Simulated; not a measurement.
**Simulated STM of graphene on Co(0001)**

What would an STM show on graphene on Co(0001) at several biases?

Program: an electronic-structure code. Level of theory: plane-wave DFT, PBE-D3(BJ), built-in PAW, in the first sound run; inputs show where later runs differ. Results are calculated unless marked as measured.

### 1. Starting point

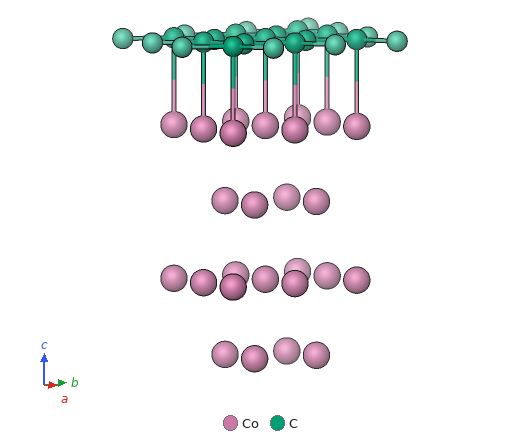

Start, viewed from the side, with the c axis up; cobalt pink, carbon teal. 2×2×1 cells are drawn. Some periodic images of atoms are drawn too.

The cell holds 6 atoms: 4 Co and 2 C. Its edges and angles: a = 2.467 Å, b = 2.467 Å, c = 25.407 Å, α = 90.0°, β = 90.0°, γ = 120.0°. Vacuum lies along c.

### 2. Relaxing the slab

The structure is relaxed first, because levels and dipoles at a surface follow the positions of the outer atoms.

File input.yaml:

```yaml
crystal:
  lattice:
    - [2.467, 0.0, 0.0]
    - [-1.2335, 2.1364846711, 0.0]
    - [0.0, 0.0, 25.40683]
  atoms:
    - { symbol: Co, position: [0.33333333, 0.66666667, 0.3345557081], spin: 1.7 }
    - { symbol: Co, position: [0.0, 0.0, 0.4146762898], spin: 1.7 }
    - { symbol: Co, position: [0.33333333, 0.66666667, 0.4947968715], spin: 1.7 }
    - { symbol: Co, position: [0.0, 0.0, 0.5749174533], spin: 1.7 }
    - { symbol: C, position: [0.0, 0.0, 0.6654442919] }
    - { symbol: C, position: [0.66666666, 0.33333334, 0.6654442919] }
magnetization:
  spin_polarized: true
kpoints:
  mp_grid: { grid: [13, 13, 1] }
hamiltonian:
  xc: pbe
  dispersion: d3bj
scf:
  occupations: { method: fermi_dirac, width: 0.1 }
  convergence: { dr2_threshold: 1.0e-08 }
efield:
  axis: 3
  dipole_correction: true
  ramp_position: 0.97
  ramp_width: 0.06
relax:
  f_tol: 0.015
  max_steps: 90
  constraints: [{ sites: [0, 1] }]
output:
  write_potential: true
  write_density: true
  volumetric_format: npy
```

Run with:

```bash
> dft run input.yaml --threads 4 --pin off --max-ram 6144MiB --backend cpu --events-out ev --progress --plain --runs-dir out
```

Numbers of over 12 decimals in the logs are rounded to 6 here.

The program printed:

```text
Engine: dft, x86_64-unknown-linux-gnu
Pseudopotentials: kind: paw
Pseudopotential: Co, paw, valence charge 17, recommended cutoff 420 eV (normal), Co.paw
Pseudopotential: C, paw, valence charge 4, recommended cutoff 420 eV (normal), C.paw
Functional definition: PBE
  parameter kappa = 0.804
  parameter beta = 0.066725
  exchange = pbe_x(kappa = kappa, mu = beta*pi^2/3)
  correlation = pbe_c(beta = beta)
Crystal: 6 atoms, lattice volume = 133.912 Å³
Basis set: ecut = 420 eV, 2539 PW (Γ), exchange–correlation on 36×36×360 points (8 copies of the dense FFT grid, shifted against one another)
Bands: 50, of which v1, the nominal top of the filled ones, is band 38 counted from 1 (37 counted from 0)
Symmetry: 6 space group operations
k-points: 21 of 169 (time reversal used)
Non-local potential: Co, projectors of the file, l = 0: 3, l = 1: 2, l = 2: 3, l = 3: 1
Non-local potential: C, projectors of the file, l = 0: 2, l = 1: 2, l = 2: 1
PAW form: soft (Blöchl's): semilocal exchange-correlation on the pseudo side does not see the compensation charge
PAW one-centre angular grid: Co, 590 points (default); XC on 64 Gauss nodes
PAW one-centre angular grid: C, 110 points (default); XC on 64 Gauss nodes
Initial density: superposition of atomic densities (neutral atoms: chi_scale 0, normalization atom)
Starting moments: Σ|m| = 6.8 μB on 4 of 6 sites
Initial wavefunctions: pseudopotential atomic-orbital guess
Functional: x = pbe(κ = 0.804, μ = 0.219515), c = pbe(β = 0.066725)
SCF iter   1: F=—  HF=-21005.593378 eV  |F-HF|=—  |Δ(HF+E_count)|=         —  Δρ=5.53e-2 (↑2.59e-2 ↓5.53e-2)  dr2=7.34e0  dr2_m=5.79e-1  M=6.711 μB ∫|m|=6.965 μB  β_m=1.00  ethr=3.10e-3  p=-0.000 e·Å  D=-7.48e-7 V/Å  ΔV_dip=0.00 eV  dr2_dipole=7.65e-2  V_vac-E_F(+/−)=7.52/7.52 eV  ⟨swp⟩=11.1  Hψ=10806  notcnv=0  defer=23
Mixer restart at iter 1: flushing history
efield: sawtooth ramp at fractional position 0.9700 (set: `efield.ramp_position`, or a place that a band, a saddle search or an elastic batch's reference lends), width 0.0600; the density the first Hamiltonian is built on has a dipole p = -0.000 e·Å; the dipole correction subtracts the counter field D = -7.48e-7 V/Å, which shifts the + side's vacuum level by +0.00 eV against the − side's; the planar-averaged density in the ramp window peaks in size at 5.0e-6 e/Å³
preconditioner: auto → LDOS  [metal: Δε(μ)=0.017 eV  Ē_g=8.495 eV  σ=0.100 eV  W_gap=0.04  n_scr=20 (ndim 8)  ℏωp=21.3 eV  f_vac=0.536  D(μ)=4.49/eV (n_scr^D=18)]
spin=Collinear: LDOS preconditioning applied to the charge; magnetization (m = ρ↑ − ρ↓) channel mixes plain (no charge-response kernel on spin).
SCF iter   2: F=—  HF=-21004.399658 eV  |F-HF|=—  |Δ(HF+E_count)|=    1.19e0  Δρ=1.82e-2 (↑1.82e-2 ↓1.74e-2)  dr2=1.61e0  dr2_m=6.74e-2  M=6.741 μB ∫|m|=7.253 μB  β_m=0.36  ethr=3.10e-3  p=0.032 e·Å  D=4.30e-2 V/Å  ΔV_dip=-1.09 eV  dr2_dipole=1.89e-1  V_vac-E_F(+/−)=5.58/6.67 eV  ⟨swp⟩=2.7  Hψ=3809  notcnv=0  defer=74
density mixer auto → msr1: a metal under ldos (density of states about μ 2.62 of a free-electron gas's, 20 screened modes)
SCF iter   3: F=—  HF=-21005.627758 eV  |F-HF|=—  |Δ(HF+E_count)|=    1.23e0  Δρ=9.90e-3 (↑8.75e-3 ↓9.90e-3)  dr2=6.70e-1  dr2_m=1.67e-2  M=6.725 μB ∫|m|=7.323 μB  β_m=0.51  ethr=2.12e-3  p=0.050 e·Å  D=6.78e-2 V/Å  ΔV_dip=-1.72 eV  dr2_dipole=1.67e-1  V_vac-E_F(+/−)=4.34/6.06 eV  ⟨swp⟩=3.2  Hψ=3756  notcnv=0  defer=77
SCF iter   4: F=—  HF=-21006.526588 eV  |F-HF|=—  |Δ(HF+E_count)|=   8.99e-1  Δρ=5.06e-3 (↑4.69e-3 ↓5.06e-3)  dr2=1.79e-1  dr2_m=5.04e-3  M=6.660 μB ∫|m|=7.370 μB  β_m=0.55  ethr=8.81e-4  p=0.059 e·Å  D=8.00e-2 V/Å  ΔV_dip=-2.03 eV  dr2_dipole=5.37e-2  V_vac-E_F(+/−)=3.37/5.40 eV  ⟨swp⟩=3.4  Hψ=3959  notcnv=0  defer=83
SCF iter   5: F=—  HF=-21006.681346 eV  |F-HF|=—  |Δ(HF+E_count)|=         —  Δρ=2.14e-3 (↑1.96e-3 ↓2.14e-3)  dr2=2.09e-2  dr2_m=3.96e-3  M=6.595 μB ∫|m|=7.315 μB  β_m=0.55  ethr=2.35e-4  p=0.050 e·Å  D=6.77e-2 V/Å  ΔV_dip=-1.72 eV  dr2_dipole=7.32e-3  V_vac-E_F(+/−)=3.48/5.20 eV  ⟨swp⟩=2.2  Hψ=3541  notcnv=0  defer=82
SCF iter   6: F=—  HF=-21006.690278 eV  |F-HF|=—  |Δ(HF+E_count)|=   8.93e-3  Δρ=1.05e-3 (↑8.33e-4 ↓1.05e-3)  dr2=2.48e-3  dr2_m=4.33e-4  M=6.580 μB ∫|m|=7.313 μB  β_m=0.63  ethr=2.76e-5  p=0.048 e·Å  D=6.52e-2 V/Å  ΔV_dip=-1.66 eV  dr2_dipole=8.79e-5  V_vac-E_F(+/−)=3.49/5.15 eV  ⟨swp⟩=2.2  Hψ=3509  notcnv=0  defer=83
SCF iter   7: F=—  HF=-21006.692724 eV  |F-HF|=—  |Δ(HF+E_count)|=   2.45e-3  Δρ=1.05e-3 (↑1.05e-3 ↓5.48e-4)  dr2=3.19e-3  dr2_m=1.76e-4  M=6.575 μB ∫|m|=7.319 μB  β_m=0.54  ethr=3.26e-6  p=0.047 e·Å  D=6.41e-2 V/Å  ΔV_dip=-1.63 eV  dr2_dipole=4.66e-4  V_vac-E_F(+/−)=3.49/5.12 eV  ⟨swp⟩=2.6  Hψ=4065  notcnv=0  defer=83
SCF iter   8: F=—  HF=-21006.692881 eV  |F-HF|=—  |Δ(HF+E_count)|=   1.58e-4  Δρ=2.34e-4 (↑2.34e-4 ↓1.56e-4)  dr2=8.24e-5  dr2_m=3.01e-5  M=6.571 μB ∫|m|=7.322 μB  β_m=0.62  ethr=3.26e-6  p=0.047 e·Å  D=6.32e-2 V/Å  ΔV_dip=-1.61 eV  dr2_dipole=4.10e-10  V_vac-E_F(+/−)=3.48/5.09 eV  ⟨swp⟩=2.4  Hψ=3449  notcnv=0  defer=83
SCF iter   9: F=—  HF=-21006.693066 eV  |F-HF|=—  |Δ(HF+E_count)|=   1.85e-4  Δρ=9.25e-5 (↑9.25e-5 ↓8.92e-5)  dr2=3.21e-5  dr2_m=4.28e-6  M=6.569 μB ∫|m|=7.324 μB  β_m=0.56  ethr=1.08e-7  p=0.046 e·Å  D=6.27e-2 V/Å  ΔV_dip=-1.59 eV  dr2_dipole=4.97e-7  V_vac-E_F(+/−)=3.48/5.07 eV  ⟨swp⟩=2.7  Hψ=4241  notcnv=0  defer=85
SCF iter  10: F=—  HF=-21006.693063 eV  |F-HF|=—  |Δ(HF+E_count)|=   2.96e-6  Δρ=3.54e-5 (↑3.54e-5 ↓3.23e-5)  dr2=4.43e-6  dr2_m=7.38e-7  M=6.569 μB ∫|m|=7.326 μB  β_m=0.55  ethr=4.22e-8  p=0.046 e·Å  D=6.26e-2 V/Å  ΔV_dip=-1.59 eV  dr2_dipole=1.05e-8  V_vac-E_F(+/−)=3.48/5.07 eV  ⟨swp⟩=2.2  Hψ=3302  notcnv=0  defer=85
SCF iter  11: F=—  HF=-21006.693063 eV  |F-HF|=—  |Δ(HF+E_count)|=   2.76e-8  Δρ=2.18e-5 (↑2.18e-5 ↓1.96e-5)  dr2=5.50e-7  dr2_m=3.56e-7  M=6.569 μB ∫|m|=7.326 μB  β_m=0.68  ethr=5.83e-9  p=0.046 e·Å  D=6.25e-2 V/Å  ΔV_dip=-1.59 eV  dr2_dipole=5.09e-8  V_vac-E_F(+/−)=3.48/5.07 eV  ⟨swp⟩=2.7  Hψ=3507  notcnv=0  defer=85
SCF iter  12: F=—  HF=-21006.693066 eV  |F-HF|=—  |Δ(HF+E_count)|=   2.35e-6  Δρ=2.08e-5 (↑1.28e-5 ↓2.08e-5)  dr2=7.76e-7  dr2_m=8.19e-8  M=6.569 μB ∫|m|=7.327 μB  β_m=0.76  ethr=7.24e-10  p=0.046 e·Å  D=6.24e-2 V/Å  ΔV_dip=-1.59 eV  dr2_dipole=8.16e-11  V_vac-E_F(+/−)=3.48/5.07 eV  ⟨swp⟩=2.8  Hψ=4150  notcnv=0  defer=85
[...]
preconditioner: auto → LDOS  [metal: Δε(μ)=0.031 eV  Ē_g=8.277 eV  σ=0.100 eV  W_gap=0.08  n_scr=14 (ndim 8)  ℏωp=21.3 eV  f_vac=0.557  D(μ)=3.75/eV (n_scr^D=18)]
spin=Collinear: LDOS preconditioning applied to the charge; magnetization (m = ρ↑ − ρ↓) channel mixes plain (no charge-response kernel on spin).
SCF iter   2: F=—  HF=-21006.746060 eV  |F-HF|=—  |Δ(HF+E_count)|=   4.18e-5  Δρ=1.31e-4 (↑1.31e-4 ↓1.31e-4)  dr2=6.82e-5  dr2_m=3.79e-7  M=6.440 μB ∫|m|=7.175 μB  β_m=0.33  ethr=3.54e-7  p=0.048 e·Å  D=6.49e-2 V/Å  ΔV_dip=-1.65 eV  dr2_dipole=1.20e-5  V_vac-E_F(+/−)=3.42/5.07 eV  ⟨swp⟩=2.0  Hψ=3109  notcnv=0  defer=95
density mixer auto → msr1: a metal under ldos (density of states about μ 2.32 of a free-electron gas's, 20 screened modes)
SCF iter   3: F=—  HF=-21006.746053 eV  |F-HF|=—  |Δ(HF+E_count)|=   6.55e-6  Δρ=8.62e-5 (↑8.62e-5 ↓7.74e-5)  dr2=1.59e-5  dr2_m=1.98e-6  M=6.440 μB ∫|m|=7.175 μB  β_m=0.49  ethr=8.98e-8  p=0.048 e·Å  D=6.49e-2 V/Å  ΔV_dip=-1.65 eV  dr2_dipole=9.85e-7  V_vac-E_F(+/−)=3.42/5.07 eV  ⟨swp⟩=2.0  Hψ=2585  notcnv=0  defer=95
SCF iter   4: F=—  HF=-21006.746056 eV  |F-HF|=—  |Δ(HF+E_count)|=   2.55e-6  Δρ=3.45e-5 (↑2.78e-5 ↓3.45e-5)  dr2=6.70e-6  dr2_m=2.53e-7  M=6.440 μB ∫|m|=7.174 μB  β_m=0.47  ethr=2.09e-8  p=0.048 e·Å  D=6.47e-2 V/Å  ΔV_dip=-1.64 eV  dr2_dipole=6.58e-7  V_vac-E_F(+/−)=3.42/5.07 eV  ⟨swp⟩=2.0  Hψ=3088  notcnv=0  defer=95
SCF iter   5: F=—  HF=-21006.746057 eV  |F-HF|=—  |Δ(HF+E_count)|=   9.01e-7  Δρ=1.69e-5 (↑1.69e-5 ↓1.45e-5)  dr2=5.06e-7  dr2_m=2.35e-7  M=6.440 μB ∫|m|=7.174 μB  β_m=0.73  ethr=8.82e-9  p=0.048 e·Å  D=6.47e-2 V/Å  ΔV_dip=-1.64 eV  dr2_dipole=5.13e-8  V_vac-E_F(+/−)=3.42/5.07 eV  ⟨swp⟩=2.1  Hψ=2802  notcnv=0  defer=95
SCF iter   6: F=—  HF=-21006.746058 eV  |F-HF|=—  |Δ(HF+E_count)|=   1.15e-6  Δρ=1.03e-5 (↑1.03e-5 ↓8.46e-6)  dr2=3.31e-7  dr2_m=2.82e-8  M=6.440 μB ∫|m|=7.174 μB  β_m=0.65  ethr=6.66e-10  p=0.048 e·Å  D=6.47e-2 V/Å  ΔV_dip=-1.64 eV  dr2_dipole=6.32e-9  V_vac-E_F(+/−)=3.43/5.07 eV  ⟨swp⟩=2.8  Hψ=4049  notcnv=0  defer=95
SCF iter   7: F=—  HF=-21006.746058 eV  |F-HF|=—  |Δ(HF+E_count)|=   3.31e-8  Δρ=4.43e-6 (↑4.43e-6 ↓3.21e-6)  dr2=9.15e-8  dr2_m=1.28e-8  M=6.440 μB ∫|m|=7.174 μB  β_m=0.70  ethr=4.35e-10  p=0.048 e·Å  D=6.47e-2 V/Å  ΔV_dip=-1.64 eV  dr2_dipole=2.70e-8  V_vac-E_F(+/−)=3.43/5.07 eV  ⟨swp⟩=2.2  Hψ=3576  notcnv=0  defer=95
SCF iter   8: F=—  HF=-21006.746058 eV  |F-HF|=—  |Δ(HF+E_count)|=   7.80e-9  Δρ=3.12e-6 (↑3.12e-6 ↓1.63e-6)  dr2=3.16e-8  dr2_m=2.84e-9  M=6.440 μB ∫|m|=7.174 μB  β_m=0.60  ethr=1.20e-10  p=0.048 e·Å  D=6.47e-2 V/Å  ΔV_dip=-1.64 eV  dr2_dipole=4.15e-9  V_vac-E_F(+/−)=3.43/5.07 eV  ⟨swp⟩=2.5  Hψ=3431  notcnv=0  defer=95
SCF iter   9: F=—  HF=-21006.746058 eV  |F-HF|=—  |Δ(HF+E_count)|=   1.02e-8  Δρ=9.97e-7 (↑9.97e-7 ↓9.16e-7)  dr2=8.57e-9  dr2_m=8.37e-10  M=6.440 μB ∫|m|=7.174 μB  β_m=0.71  ethr=4.16e-11  p=0.048 e·Å  D=6.47e-2 V/Å  ΔV_dip=-1.64 eV  dr2_dipole=1.93e-9  V_vac-E_F(+/−)=3.43/5.07 eV  ⟨swp⟩=2.2  Hψ=2983  notcnv=0  defer=95
SCF iter  10: F=-21006.746058 eV  HF=-21006.746058 eV  |F-HF|=8.45e-9  |Δ(HF+E_count)|=   8.83e-9  Δρ=1.53e-6 (↑6.66e-7 ↓1.53e-6)  dr2=8.18e-9  dr2_m=5.14e-10  M=6.440 μB ∫|m|=7.174 μB  ethr=1.13e-11  p=0.048 e·Å  D=6.47e-2 V/Å  ΔV_dip=-1.64 eV  dr2_dipole=9.07e-10  V_vac-E_F(+/−)=3.43/5.07 eV  ⟨swp⟩=7.1  Hψ=13102  notcnv=0
SCF 5 converged in 10 iterations: F = -21006.746058 eV  dr2 = 8.18e-9
relax step   5: F+E_penalty+E_count = -21006.74605780 eV  Δ(F+E_penalty+E_count) = -9.498e-5 eV  max|allowed force component| = 1.970e-3 eV/Å  Δτ_max = 0.0051 Å  (10 SCF iters, accepted)
NSCF: frozen V_eff on 21 k-points
the band table was solved once a step of the walk had ended and its energy, with any forces and stress, was formed, with the checks that follow a solve (11424 applications of the Hamiltonian). They found nothing against the state; the energy, forces and stress were not computed again (output.eigenvalues in the input reference)
WARN: The output density's exchange-correlation potential varies sharply where the density is thin. Do not read a vacuum level from v_tot or v_xc, or from such a field of the output density. On a cell that repeats whose density bears no net charge and no dipole along the vacuum's axis use v_es (v_loc + v_h of the components); under efield.dipole_correction with no amplitude use v_es + v_field, which holds any externa [...]
SCF converged after 10 iterations
Magnetization: 6.4395 μB (41.2198 up, 34.7802 down)
Absolute magnetization: 7.1762 μB (∫|ρ↑−ρ↓|, with the PAW one-centre terms)
Spin contamination: 0.1424 ħ² per cell (⟨S²⟩ above its minimum at these occupations)
Per-site moments (μB) at R_I (Å): [(1.804879, 1.017637), (1.696916, 1.017637), (1.639695, 0.994770), (1.562928, 0.880422), (-0.026800, 0.587567), (0.026125, 0.587567)]
Free energy (F): -21006.746058 eV
Harris-Foulkes:  -21006.746058 eV  (|F-HF|=8.45e-9)
Internal energy: -21006.620052 eV  (E = F + TS)
E sigma→0 (E₀):  -21006.683055 eV
Entropy (-TS):   -0.126006 eV (-21.001 meV/atom)
Fermi energy:    4.829567 eV
Dipole field:    D = 0.064613 V/Å  (p = 0.047817 e·Å, saw-weighted, corrected)
Work function:   Φ+ = 3.4260 eV   Φ− = 5.0677 eV
Levels:          The Fermi level and band energies are counted from a zero that moves with the ramp; work functions are not
--- Per-component energies (eV) ---
  E_band       = -1964.280790
  E_kinetic    = 1999.951721
  E_local      = -183221.540164  (includes V_loc(G=0)·N_el)
  E_nonlocal   = 1875.675899
  E_hartree    = 90145.939202
  E_xc         = -732.105814
  E_vxc        = -939.753541  (∫ρ·V_xc dr)
  E_paw        = -6262.657260  (= ΣΔE_a)
  E_vpaw       = -1973.652334  (= ΣTr[D̂ρ^β])
  E_aug_tail   = 0.000367  (compensation charges beyond the density's cutoff)
  E_efield     = 0.001545  (sawtooth field / dipole correction)
  E_vefield    = 3.158059  (∫n·V_field dr)
  E_ewald      = 75189.766072
  E_disp       = -1.651621  (pairwise vdW)
  E_smearing   = -0.126006  (= −TS)
  E_closure    = -0.000000  (closes the sum)
  Σ components = -21006.746058   (vs F -21006.746058, Δ=0.00e0)
--- Forces (eV/Å), atoms counted from 1 ---
  atom   1  Co     0.00000000     0.00000000     0.42016784
  atom   2  Co     0.00000000    -0.00000000    -0.42030978
  atom   3  Co    -0.00000000     0.00000000     0.00075981
  atom   4  Co     0.00000000    -0.00000000    -0.00005963
  atom   5  C     -0.00000000    -0.00000000     0.00142216
  atom   6  C      0.00000000     0.00000000    -0.00197036
  max |Σ_I F_I| component: 1.00e-5 eV/Å
--- Band table (eV; the first three rows and the last of 42) ---
  k-point 0 ↑: bands = [... 34 lower, 2.4875, 3.0550, 3.0550, 3.4445, 3.4445, 3.7866, 3.7866, 3.9458, ... 8 higher]
  k-point 1 ↑: bands = [... 34 lower, 2.5352, 2.9732, 3.0192, 3.3028, 3.4231, 3.5620, 3.7840, 3.9626, ... 8 higher]
  k-point 2 ↑: bands = [... 34 lower, 2.7119, 2.7599, 2.9959, 3.0546, 3.3847, 3.5982, 3.7770, 3.9995, ... 8 higher]
  k-point 20 ↓: bands = [... 34 lower, 4.7222, 5.2292, 5.5473, 5.7578, 5.8026, 5.9041, 6.2515, 9.6836, ... 8 higher]
--- Relaxed structure (5 steps of the walk, 5 accepted, 0 SCFs on fresh bases) ---
  F+E_penalty+E_count = -21006.74605780 eV   max|allowed force component| = 1.970e-3 eV/Å
  atoms:
    - { symbol: Co, position: [0.333333, 0.666667, 0.334556] }
    - { symbol: Co, position: [9.251858524756626e-17, 6.1679057383164585e-18, 0.414676] }
    - { symbol: Co, position: [0.333333, 0.666667, 0.494207] }
    - { symbol: Co, position: [9.251858524756626e-17, 6.1679057383164585e-18, 0.570801] }
    - { symbol: C, position: [9.251858524756626e-17, 6.1679057383164585e-18, 0.654808] }
    - { symbol: C, position: [0.666667, 0.333333, 0.654205] }
```

The job ended after 32 s (4 threads of INTEL XEON PLATINUM 8581C at 2.10GHz (Emerald Rapids), shared host; peak memory 0.65 GiB).

Step by step:

| step | energy less that of the first step (eV) | largest force component (eV/Å) |
| --- | --- | --- |
| 1 | 0.0000 | 0.5240 |
| 2 | -0.0271 | 0.3159 |
| 3 | -0.0488 | 0.2515 |
| 4 | -0.0529 | 0.0413 |
| 5 | -0.0530 | 0.0020 |

The run keeps the 6 symmetry operations that it works with, so distortions that break them were not tested.

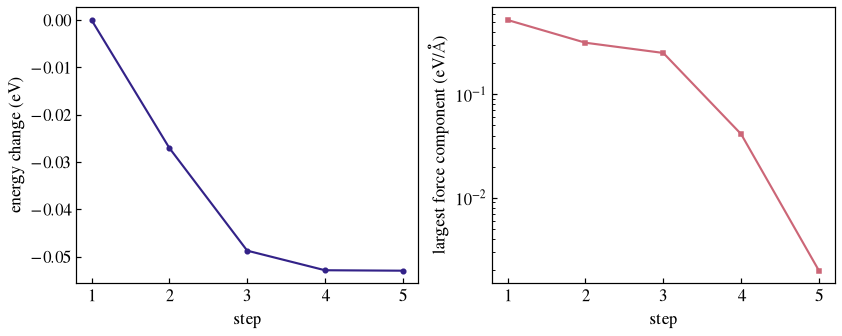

Energy and largest force along the relaxation.

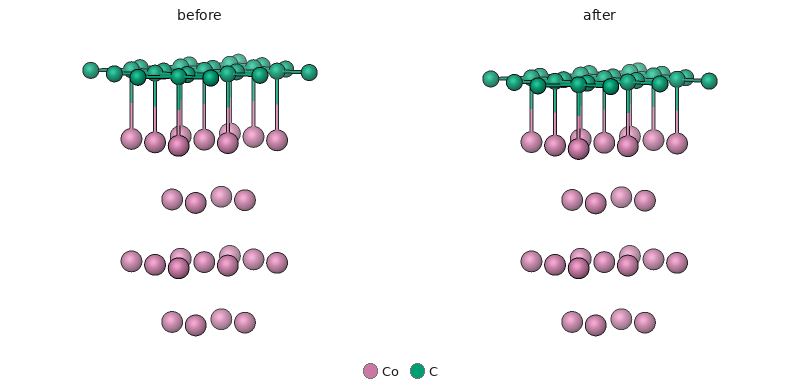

The structure before and after the relaxation, drawn at the same scale.

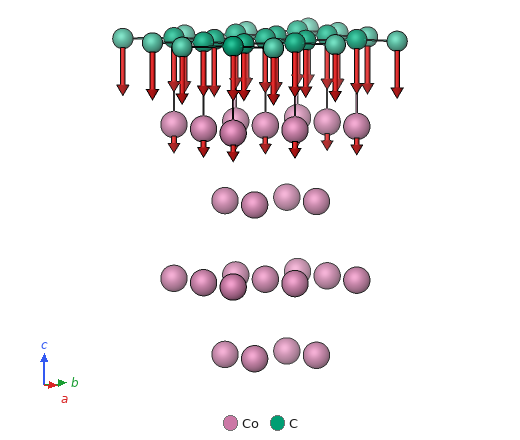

Displacements in the relaxation, exaggerated; the longest in the cell stands for 0.29 Å. 2×2×1 cells are drawn. Some periodic images of atoms are drawn too.

The atoms that moved most (Å):

| atom | dx | dy | dz | length |
| --- | --- | --- | --- | --- |
| C6 | 0.000 | 0.000 | -0.286 | 0.286 |
| C5 | 0.000 | 0.000 | -0.270 | 0.270 |
| Co4 | 0.000 | 0.000 | -0.105 | 0.105 |
| Co3 | 0.000 | 0.000 | -0.015 | 0.015 |

The relaxed structure:

```xyz
6
Lattice="2.4670 0.0000 0.0000 -1.2335 2.1365 0.0000 0.0000 0.0000 25.4068" Properties=species:S:1:pos:R:3
Co    0.0000    1.4243    8.5000
Co    0.0000    0.0000   10.5356
Co    0.0000    1.4243   12.5562
Co    0.0000    0.0000   14.5022
C     0.0000    0.0000   16.6366
C     1.2335    0.7122   16.6213
```

Numbers from this step:

```
energy at zero smearing        : -21006.6831 eV
total moment                   : 6.440 μB
site moments                   : 1.805, 1.697, 1.640, 1.563, -0.02680, 0.02612 μB
work function, upper face      : 3.426 eV
work function, lower face      : 5.068 eV
dipole along the normal        : 0.04782 e·Å
step between the vacuum levels : -1.642 eV
```

Site moment by atom:

| atom | site moment (μB) |
| --- | --- |
| Co1 | 1.80 |
| Co2 | 1.70 |
| Co3 | 1.64 |
| Co4 | 1.56 |
| C5 | -0.03 |
| C6 | 0.03 |

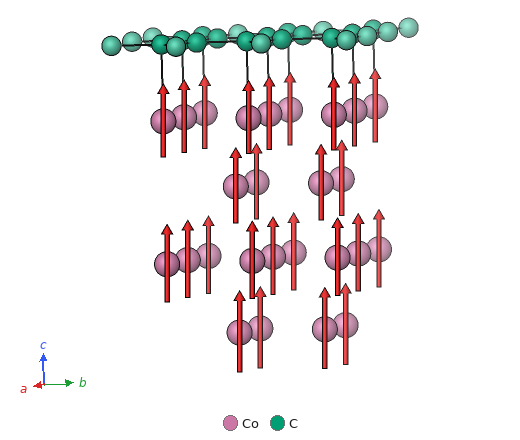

Site moment as arrows, the longest 1.80 μB. Up and down stand for the sign. Arrows give size and sign along the axis of quantisation, drawn up and down the page. 2×2×1 cells are drawn. Some periodic images of atoms are drawn too.

The relaxation took 5 steps and lowered the energy by 0.053 eV; the largest force on the free atoms ends at 0.0020 eV/Å.

The work function of the upper face is 3.43 eV.

[end of part 1 of 3]

[Logs are printed without paths, hosts, clocks, repeated set-up lines and the standing remarks that a program may print on its own settings, such as how far it seeks lower states.]

[Hosts, paths, dates, database ids (printed as entryN), source tags and the programs' standing remarks are cut or masked in the printed files.]
